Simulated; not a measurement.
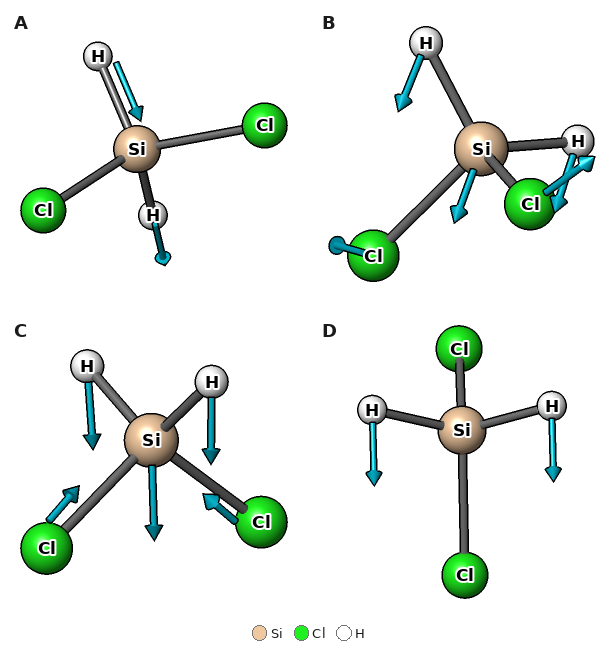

4 normal modes of one molecule or complex, as arrows. Harmonic vibrations computed with RKS PBE0-D4/def2-TZVP at a stationary point of the same level.

Question: Match the panels to the wavenumbers 186 cm⁻¹, 529 cm⁻¹, 870 cm⁻¹, 2283 cm⁻¹.

Answer: A: 2283 cm⁻¹, out-of-phase stretching of 2 Si–H bonds
B: 186 cm⁻¹, Cl–Si–Cl bending
C: 529 cm⁻¹, in-phase stretching of 2 Cl–Si bonds
D: 870 cm⁻¹, Cl–Si–H bending

Time and hardware: a run of the PBE0-D4/def2-TZVP vibrational analysis behind this (5 atoms in its input) took 23 s on 4 threads of Arm Neoverse V1. The host was shared, and the program was a development build.
